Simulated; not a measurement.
## Molecular dynamics of BH₂OF (part 1 of 4)

- system: BH₂OF
- method: RKS PBE-D4/6-31G*

It belongs to a series of runs on one base structure; here: dynamics from the start. Figures and captions count atoms from 1; the log counts them from 0 in places.

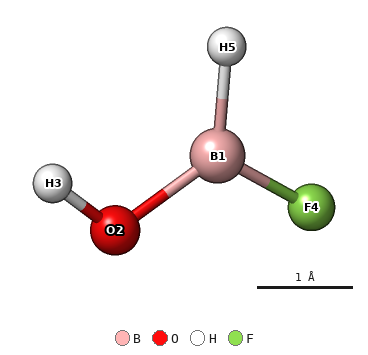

*The starting structure (ball-and-stick view, seen at a tilt; atoms are numbered from 1 in the order of the input).*

Bond lengths as drawn: B–F 1.34 Å, B–H 1.21 Å, B–O 1.36 Å and H–O 0.98 Å.

### Input file
```yaml
crystal:
  periodic: [false, false, false]
  atoms:
    - { symbol: B, position_ang: [-0.022405, -0.027795, 0.019778] }
    - { symbol: O, position_ang: [0.015586, -0.112325, 1.37876] }
    - { symbol: H, position_ang: [-0.887274, -0.172607, 1.743681] }
    - { symbol: F, position_ang: [1.145879, 0.060956, -0.622058] }
    - { symbol: H, position_ang: [-1.048686, -0.02963, -0.618061] }
basis:
  gaussian: { orbitals: "6-31G*" }
hamiltonian:
  xc: pbe
  dispersion: d4
md:
  timestep: 1.0
  n_steps: 150
  ensemble: nve
  temperature: 500.0
  initial_velocities: maxwell_boltzmann
  seed: 937016
```

Machine: 1 thread of Intel Xeon (Granite Rapids), 32 GiB of memory available, shared host.

Launched with:
```bash
dft run input.yaml --threads 1 --pin off --max-ram 2048MiB --backend cpu --events-out ev --progress --plain --runs-dir out
```

### What the program printed
```
Engine: dft, x86_64-unknown-linux-gnu
Functional definition: PBE
  parameter kappa = 0.804
  parameter beta = 0.06672455060314922
  exchange = pbe_x(kappa = kappa, mu = beta*pi^2/3)
  correlation = pbe_c(beta = beta)
496 factors; their error is unknown
mean field evaluation 1: about -5465.1023 eV, gradient 5.1e1 eV
mean field evaluation 2: about -5449.9067 eV, gradient 1.0e2 eV
mean field evaluation 4: about -5469.2722 eV, gradient 6.8e0 eV
mean field evaluation 8: about -5469.3106 eV, gradient 1.5e-1 eV
mean field -5469.31065840 eV, -200.9934594642 hartree, gradient 6.8e-5 eV, S^2 0.000000; 0 other end points of the search recorded, 0 dependent functions left out
the calculation of the forces begins
reference -5469.31067642 eV, -200.9934601266 hartree; 12, 12 occupied and 37, 37 virtual orbitals, 496 factors
md step     0: t =     0.00 fs  T =   500.0 K  F+E_penalty+E_count = -5469.35178773 eV  E_kin = 0.193890 eV  conserved = -5469.15789773 eV  (24 SCF iters)
these checks for a lower state are left out or cut short: starts, cluster_reference, orbital_swaps, neighbouring_geometries, increment
496 factors; their error is unknown
mean field evaluation 16: about -5469.3077 eV, gradient 1.7e0 eV
mean field -5469.28614048 eV, -200.9925584473 hartree, gradient 1.3e-5 eV, S^2 0.000000; 0 other end points of the search recorded, 0 dependent functions left out
the calculation of the forces begins
reference -5469.28615856 eV, -200.9925591117 hartree; 12, 12 occupied and 37, 37 virtual orbitals, 496 factors
md step     1: t =     1.00 fs  T =   442.6 K  F+E_penalty+E_count = -5469.32753189 eV  E_kin = 0.171641 eV  conserved = -5469.15589124 eV  (26 SCF iters, 3 dispersion substeps)
[... from here on the SCF iterations and repeated set-up lines of each step are left out, up to the last step ...]
md step     2: t =     2.00 fs  T =   328.5 K  F+E_penalty+E_count = -5469.28074911 eV  E_kin = 0.127399 eV  conserved = -5469.15335017 eV  (26 SCF iters, 3 dispersion substeps)
md step     3: t =     3.00 fs  T =   244.1 K  F+E_penalty+E_count = -5469.24778976 eV  E_kin = 0.094660 eV  conserved = -5469.15313026 eV  (26 SCF iters, 3 dispersion substeps)
md step     4: t =     4.00 fs  T =   207.6 K  F+E_penalty+E_count = -5469.23425243 eV  E_kin = 0.080491 eV  conserved = -5469.15376165 eV  (26 SCF iters, 3 dispersion substeps)
md step     5: t =     5.00 fs  T =   201.0 K  F+E_penalty+E_count = -5469.23176654 eV  E_kin = 0.077933 eV  conserved = -5469.15383324 eV  (26 SCF iters, 3 dispersion substeps)
md step     6: t =     6.00 fs  T =   215.6 K  F+E_penalty+E_count = -5469.23795254 eV  E_kin = 0.083589 eV  conserved = -5469.15436388 eV  (27 SCF iters, 3 dispersion substeps)
md step     7: t =     7.00 fs  T =   229.4 K  F+E_penalty+E_count = -5469.24464380 eV  E_kin = 0.088938 eV  conserved = -5469.15570593 eV  (27 SCF iters, 3 dispersion substeps)
md step     8: t =     8.00 fs  T =   200.5 K  F+E_penalty+E_count = -5469.23387816 eV  E_kin = 0.077758 eV  conserved = -5469.15612016 eV  (27 SCF iters, 3 dispersion substeps)
md step     9: t =     9.00 fs  T =   126.6 K  F+E_penalty+E_count = -5469.20301465 eV  E_kin = 0.049076 eV  conserved = -5469.15393889 eV  (27 SCF iters, 3 dispersion substeps)
md step    10: t =    10.00 fs  T =    88.2 K  F+E_penalty+E_count = -5469.18571126 eV  E_kin = 0.034213 eV  conserved = -5469.15149786 eV  (26 SCF iters, 3 dispersion substeps)
md step    11: t =    11.00 fs  T =   162.6 K  F+E_penalty+E_count = -5469.21612454 eV  E_kin = 0.063047 eV  conserved = -5469.15307772 eV  (27 SCF iters, 3 dispersion substeps)
md step    12: t =    12.00 fs  T =   294.9 K  F+E_penalty+E_count = -5469.27113480 eV  E_kin = 0.114348 eV  conserved = -5469.15678711 eV  (27 SCF iters, 3 dispersion substeps)
md step    13: t =    13.00 fs  T =   357.9 K  F+E_penalty+E_count = -5469.29626885 eV  E_kin = 0.138768 eV  conserved = -5469.15750110 eV  (27 SCF iters, 3 dispersion substeps)
md step    14: t =    14.00 fs  T =   314.9 K  F+E_penalty+E_count = -5469.27741316 eV  E_kin = 0.122131 eV  conserved = -5469.15528228 eV  (27 SCF iters, 3 dispersion substeps)
md step    15: t =    15.00 fs  T =   237.0 K  F+E_penalty+E_count = -5469.24508236 eV  E_kin = 0.091909 eV  conserved = -5469.15317365 eV  (27 SCF iters, 3 dispersion substeps)
md step    16: t =    16.00 fs  T =   201.3 K  F+E_penalty+E_count = -5469.23090452 eV  E_kin = 0.078053 eV  conserved = -5469.15285169 eV  (27 SCF iters, 3 dispersion substeps)
md step    17: t =    17.00 fs  T =   222.9 K  F+E_penalty+E_count = -5469.24035607 eV  E_kin = 0.086429 eV  conserved = -5469.15392703 eV  (27 SCF iters, 3 dispersion substeps)
md step    18: t =    18.00 fs  T =   265.7 K  F+E_penalty+E_count = -5469.25789963 eV  E_kin = 0.103046 eV  conserved = -5469.15485378 eV  (23 SCF iters, 3 dispersion substeps)
md step    19: t =    19.00 fs  T =   294.9 K  F+E_penalty+E_count = -5469.26952540 eV  E_kin = 0.114372 eV  conserved = -5469.15515368 eV  (27 SCF iters, 3 dispersion substeps)
md step    20: t =    20.00 fs  T =   292.7 K  F+E_penalty+E_count = -5469.26949382 eV  E_kin = 0.113507 eV  conserved = -5469.15598705 eV  (27 SCF iters, 3 dispersion substeps)
md step    21: t =    21.00 fs  T =   236.1 K  F+E_penalty+E_count = -5469.24760043 eV  E_kin = 0.091553 eV  conserved = -5469.15604714 eV  (26 SCF iters, 3 dispersion substeps)
md step    22: t =    22.00 fs  T =   137.6 K  F+E_penalty+E_count = -5469.20693891 eV  E_kin = 0.053373 eV  conserved = -5469.15356556 eV  (26 SCF iters, 3 dispersion substeps)
md step    23: t =    23.00 fs  T =    82.4 K  F+E_penalty+E_count = -5469.18368298 eV  E_kin = 0.031961 eV  conserved = -5469.15172161 eV  (27 SCF iters, 3 dispersion substeps)
md step    24: t =    24.00 fs  T =   130.9 K  F+E_penalty+E_count = -5469.20401158 eV  E_kin = 0.050763 eV  conserved = -5469.15324813 eV  (26 SCF iters, 3 dispersion substeps)
md step    25: t =    25.00 fs  T =   233.1 K  F+E_penalty+E_count = -5469.24626792 eV  E_kin = 0.090400 eV  conserved = -5469.15586833 eV  (26 SCF iters, 3 dispersion substeps)
md step    26: t =    26.00 fs  T =   292.8 K  F+E_penalty+E_count = -5469.27033803 eV  E_kin = 0.113530 eV  conserved = -5469.15680777 eV  (26 SCF iters, 3 dispersion substeps)
md step    27: t =    27.00 fs  T =   270.6 K  F+E_penalty+E_count = -5469.26028098 eV  E_kin = 0.104922 eV  conserved = -5469.15535908 eV  (26 SCF iters, 3 dispersion substeps)
md step    28: t =    28.00 fs  T =   217.3 K  F+E_penalty+E_count = -5469.23718084 eV  E_kin = 0.084256 eV  conserved = -5469.15292480 eV  (26 SCF iters, 3 dispersion substeps)
md step    29: t =    29.00 fs  T =   216.1 K  F+E_penalty+E_count = -5469.23629157 eV  E_kin = 0.083809 eV  conserved = -5469.15248301 eV  (27 SCF iters, 3 dispersion substeps)
md step    30: t =    30.00 fs  T =   285.2 K  F+E_penalty+E_count = -5469.26466599 eV  E_kin = 0.110601 eV  conserved = -5469.15406458 eV  (27 SCF iters, 3 dispersion substeps)
md step    31: t =    31.00 fs  T =   372.6 K  F+E_penalty+E_count = -5469.29975384 eV  E_kin = 0.144470 eV  conserved = -5469.15528432 eV  (26 SCF iters, 3 dispersion substeps)
md step    32: t =    32.00 fs  T =   428.5 K  F+E_penalty+E_count = -5469.32199707 eV  E_kin = 0.166177 eV  conserved = -5469.15581980 eV  (26 SCF iters, 3 dispersion substeps)
md step    33: t =    33.00 fs  T =   430.0 K  F+E_penalty+E_count = -5469.32282853 eV  E_kin = 0.166730 eV  conserved = -5469.15609843 eV  (26 SCF iters, 3 dispersion substeps)
md step    34: t =    34.00 fs  T =   372.0 K  F+E_penalty+E_count = -5469.29977538 eV  E_kin = 0.144238 eV  conserved = -5469.15553786 eV  (26 SCF iters, 3 dispersion substeps)
md step    35: t =    35.00 fs  T =   280.8 K  F+E_penalty+E_count = -5469.26290346 eV  E_kin = 0.108879 eV  conserved = -5469.15402484 eV  (26 SCF iters, 3 dispersion substeps)
md step    36: t =    36.00 fs  T =   211.9 K  F+E_penalty+E_count = -5469.23511992 eV  E_kin = 0.082188 eV  conserved = -5469.15293196 eV  (23 SCF iters, 3 dispersion substeps)
md step    37: t =    37.00 fs  T =   205.3 K  F+E_penalty+E_count = -5469.23306780 eV  E_kin = 0.079620 eV  conserved = -5469.15344758 eV  (27 SCF iters, 3 dispersion substeps)
md step    38: t =    38.00 fs  T =   240.6 K  F+E_penalty+E_count = -5469.24865540 eV  E_kin = 0.093310 eV  conserved = -5469.15534549 eV  (27 SCF iters, 3 dispersion substeps)
md step    39: t =    39.00 fs  T =   249.9 K  F+E_penalty+E_count = -5469.25314011 eV  E_kin = 0.096891 eV  conserved = -5469.15624869 eV  (27 SCF iters, 3 dispersion substeps)
md step    40: t =    40.00 fs  T =   198.5 K  F+E_penalty+E_count = -5469.23177077 eV  E_kin = 0.076970 eV  conserved = -5469.15480126 eV  (27 SCF iters, 3 dispersion substeps)
md step    41: t =    41.00 fs  T =   132.3 K  F+E_penalty+E_count = -5469.20411733 eV  E_kin = 0.051312 eV  conserved = -5469.15280568 eV  (27 SCF iters, 3 dispersion substeps)
md step    42: t =    42.00 fs  T =   121.9 K  F+E_penalty+E_count = -5469.19956102 eV  E_kin = 0.047288 eV  conserved = -5469.15227318 eV  (27 SCF iters, 3 dispersion substeps)
md step    43: t =    43.00 fs  T =   187.6 K  F+E_penalty+E_count = -5469.22628959 eV  E_kin = 0.072742 eV  conserved = -5469.15354754 eV  (27 SCF iters, 3 dispersion substeps)
md step    44: t =    44.00 fs  T =   283.6 K  F+E_penalty+E_count = -5469.26528563 eV  E_kin = 0.109963 eV  conserved = -5469.15532218 eV  (27 SCF iters, 3 dispersion substeps)
md step    45: t =    45.00 fs  T =   347.0 K  F+E_penalty+E_count = -5469.29044097 eV  E_kin = 0.134542 eV  conserved = -5469.15589850 eV  (27 SCF iters, 3 dispersion substeps)
md step    46: t =    46.00 fs  T =   354.2 K  F+E_penalty+E_count = -5469.29289667 eV  E_kin = 0.137343 eV  conserved = -5469.15555406 eV  (27 SCF iters, 3 dispersion substeps)
md step    47: t =    47.00 fs  T =   315.9 K  F+E_penalty+E_count = -5469.27774038 eV  E_kin = 0.122495 eV  conserved = -5469.15524550 eV  (27 SCF iters, 3 dispersion substeps)
md step    48: t =    48.00 fs  T =   251.5 K  F+E_penalty+E_count = -5469.25171931 eV  E_kin = 0.097523 eV  conserved = -5469.15419593 eV  (26 SCF iters, 3 dispersion substeps)
md step    49: t =    49.00 fs  T =   198.8 K  F+E_penalty+E_count = -5469.23032898 eV  E_kin = 0.077090 eV  conserved = -5469.15323930 eV  (26 SCF iters, 3 dispersion substeps)
md step    50: t =    50.00 fs  T =   188.9 K  F+E_penalty+E_count = -5469.22698312 eV  E_kin = 0.073259 eV  conserved = -5469.15372445 eV  (26 SCF iters, 3 dispersion substeps)
md step    51: t =    51.00 fs  T =   207.1 K  F+E_penalty+E_count = -5469.23510184 eV  E_kin = 0.080295 eV  conserved = -5469.15480719 eV  (27 SCF iters, 3 dispersion substeps)
md step    52: t =    52.00 fs  T =   212.3 K  F+E_penalty+E_count = -5469.23775794 eV  E_kin = 0.082337 eV  conserved = -5469.15542057 eV  (26 SCF iters, 3 dispersion substeps)
md step    53: t =    53.00 fs  T =   179.5 K  F+E_penalty+E_count = -5469.22457807 eV  E_kin = 0.069608 eV  conserved = -5469.15496986 eV  (26 SCF iters, 3 dispersion substeps)
md step    54: t =    54.00 fs  T =   127.7 K  F+E_penalty+E_count = -5469.20280953 eV  E_kin = 0.049531 eV  conserved = -5469.15327881 eV  (24 SCF iters, 3 dispersion substeps)
md step    55: t =    55.00 fs  T =   117.1 K  F+E_penalty+E_count = -5469.19763126 eV  E_kin = 0.045390 eV  conserved = -5469.15224156 eV  (27 SCF iters, 3 dispersion substeps)
md step    56: t =    56.00 fs  T =   180.5 K  F+E_penalty+E_count = -5469.22357031 eV  E_kin = 0.069981 eV  conserved = -5469.15358925 eV  (27 SCF iters, 3 dispersion substeps)
md step    57: t =    57.00 fs  T =   273.7 K  F+E_penalty+E_count = -5469.26150796 eV  E_kin = 0.106150 eV  conserved = -5469.15535796 eV  (27 SCF iters, 3 dispersion substeps)
md step    58: t =    58.00 fs  T =   333.0 K  F+E_penalty+E_count = -5469.28488947 eV  E_kin = 0.129125 eV  conserved = -5469.15576486 eV  (26 SCF iters, 3 dispersion substeps)
md step    59: t =    59.00 fs  T =   339.3 K  F+E_penalty+E_count = -5469.28675902 eV  E_kin = 0.131581 eV  conserved = -5469.15517768 eV  (26 SCF iters, 3 dispersion substeps)
md step    60: t =    60.00 fs  T =   315.1 K  F+E_penalty+E_count = -5469.27646264 eV  E_kin = 0.122194 eV  conserved = -5469.15426868 eV  (28 SCF iters, 3 dispersion substeps)
md step    61: t =    61.00 fs  T =   294.4 K  F+E_penalty+E_count = -5469.26795468 eV  E_kin = 0.114153 eV  conserved = -5469.15380195 eV  (27 SCF iters, 3 dispersion substeps)
md step    62: t =    62.00 fs  T =   293.6 K  F+E_penalty+E_count = -5469.26799701 eV  E_kin = 0.113862 eV  conserved = -5469.15413520 eV  (26 SCF iters, 3 dispersion substeps)
md step    63: t =    63.00 fs  T =   305.3 K  F+E_penalty+E_count = -5469.27273528 eV  E_kin = 0.118390 eV  conserved = -5469.15434544 eV  (26 SCF iters, 3 dispersion substeps)
md step    64: t =    64.00 fs  T =   320.4 K  F+E_penalty+E_count = -5469.27883585 eV  E_kin = 0.124249 eV  conserved = -5469.15458727 eV  (27 SCF iters, 3 dispersion substeps)
md step    65: t =    65.00 fs  T =   323.8 K  F+E_penalty+E_count = -5469.28095691 eV  E_kin = 0.125554 eV  conserved = -5469.15540247 eV  (27 SCF iters, 3 dispersion substeps)
md step    66: t =    66.00 fs  T =   289.1 K  F+E_penalty+E_count = -5469.26727745 eV  E_kin = 0.112123 eV  conserved = -5469.15515465 eV  (27 SCF iters, 3 dispersion substeps)
md step    67: t =    67.00 fs  T =   225.7 K  F+E_penalty+E_count = -5469.24113601 eV  E_kin = 0.087514 eV  conserved = -5469.15362207 eV  (27 SCF iters, 3 dispersion substeps)
md step    68: t =    68.00 fs  T =   185.6 K  F+E_penalty+E_count = -5469.22457708 eV  E_kin = 0.071983 eV  conserved = -5469.15259377 eV  (27 SCF iters, 3 dispersion substeps)
md step    69: t =    69.00 fs  T =   205.2 K  F+E_penalty+E_count = -5469.23278212 eV  E_kin = 0.079558 eV  conserved = -5469.15322376 eV  (26 SCF iters, 3 dispersion substeps)
md step    70: t =    70.00 fs  T =   260.9 K  F+E_penalty+E_count = -5469.25614974 eV  E_kin = 0.101186 eV  conserved = -5469.15496325 eV  (27 SCF iters, 3 dispersion substeps)
md step    71: t =    71.00 fs  T =   292.3 K  F+E_penalty+E_count = -5469.26918893 eV  E_kin = 0.113345 eV  conserved = -5469.15584402 eV  (26 SCF iters, 3 dispersion substeps)
md step    72: t =    72.00 fs  T =   271.7 K  F+E_penalty+E_count = -5469.26006616 eV  E_kin = 0.105369 eV  conserved = -5469.15469742 eV  (23 SCF iters, 3 dispersion substeps)
md step    73: t =    73.00 fs  T =   237.9 K  F+E_penalty+E_count = -5469.24565038 eV  E_kin = 0.092240 eV  conserved = -5469.15341083 eV  (26 SCF iters, 3 dispersion substeps)
md step    74: t =    74.00 fs  T =   235.4 K  F+E_penalty+E_count = -5469.24487955 eV  E_kin = 0.091300 eV  conserved = -5469.15357950 eV  (26 SCF iters, 3 dispersion substeps)
md step    75: t =    75.00 fs  T =   262.3 K  F+E_penalty+E_count = -5469.25600310 eV  E_kin = 0.101726 eV  conserved = -5469.15427745 eV  (27 SCF iters, 3 dispersion substeps)
md step    76: t =    76.00 fs  T =   292.9 K  F+E_penalty+E_count = -5469.26828369 eV  E_kin = 0.113589 eV  conserved = -5469.15469505 eV  (26 SCF iters, 3 dispersion substeps)
md step    77: t =    77.00 fs  T =   309.9 K  F+E_penalty+E_count = -5469.27493204 eV  E_kin = 0.120165 eV  conserved = -5469.15476677 eV  (27 SCF iters, 3 dispersion substeps)
md step    78: t =    78.00 fs  T =   307.1 K  F+E_penalty+E_count = -5469.27397174 eV  E_kin = 0.119101 eV  conserved = -5469.15487117 eV  (27 SCF iters, 3 dispersion substeps)
md step    79: t =    79.00 fs  T =   278.7 K  F+E_penalty+E_count = -5469.26308928 eV  E_kin = 0.108075 eV  conserved = -5469.15501409 eV  (27 SCF iters, 3 dispersion substeps)
md step    80: t =    80.00 fs  T =   223.6 K  F+E_penalty+E_count = -5469.24101947 eV  E_kin = 0.086711 eV  conserved = -5469.15430830 eV  (26 SCF iters, 3 dispersion substeps)
md step    81: t =    81.00 fs  T =   171.8 K  F+E_penalty+E_count = -5469.21957594 eV  E_kin = 0.066612 eV  conserved = -5469.15296371 eV  (27 SCF iters, 3 dispersion substeps)
md step    82: t =    82.00 fs  T =   166.0 K  F+E_penalty+E_count = -5469.21774141 eV  E_kin = 0.064387 eV  conserved = -5469.15335489 eV  (27 SCF iters, 3 dispersion substeps)
md step    83: t =    83.00 fs  T =   192.0 K  F+E_penalty+E_count = -5469.22968486 eV  E_kin = 0.074438 eV  conserved = -5469.15524650 eV  (27 SCF iters, 3 dispersion substeps)
md step    84: t =    84.00 fs  T =   188.3 K  F+E_penalty+E_count = -5469.22877517 eV  E_kin = 0.073032 eV  conserved = -5469.15574292 eV  (27 SCF iters, 3 dispersion substeps)
md step    85: t =    85.00 fs  T =   138.0 K  F+E_penalty+E_count = -5469.20780623 eV  E_kin = 0.053516 eV  conserved = -5469.15428982 eV  (27 SCF iters, 3 dispersion substeps)
md step    86: t =    86.00 fs  T =    93.7 K  F+E_penalty+E_count = -5469.18886882 eV  E_kin = 0.036337 eV  conserved = -5469.15253140 eV  (27 SCF iters, 3 dispersion substeps)
md step    87: t =    87.00 fs  T =   117.9 K  F+E_penalty+E_count = -5469.19823036 eV  E_kin = 0.045728 eV  conserved = -5469.15250209 eV  (27 SCF iters, 3 dispersion substeps)
md step    88: t =    88.00 fs  T =   210.3 K  F+E_penalty+E_count = -5469.23596015 eV  E_kin = 0.081548 eV  conserved = -5469.15441246 eV  (27 SCF iters, 3 dispersion substeps)
md step    89: t =    89.00 fs  T =   307.0 K  F+E_penalty+E_count = -5469.27475550 eV  E_kin = 0.119068 eV  conserved = -5469.15568781 eV  (26 SCF iters, 3 dispersion substeps)
```

Run time: the PBE-D4/6-31G* dynamics run behind this (5 atoms in its input) took 57 s of wall time on one thread of Intel Xeon 6975P-C (Granite Rapids). The machine was shared with other jobs. The program was a development build.
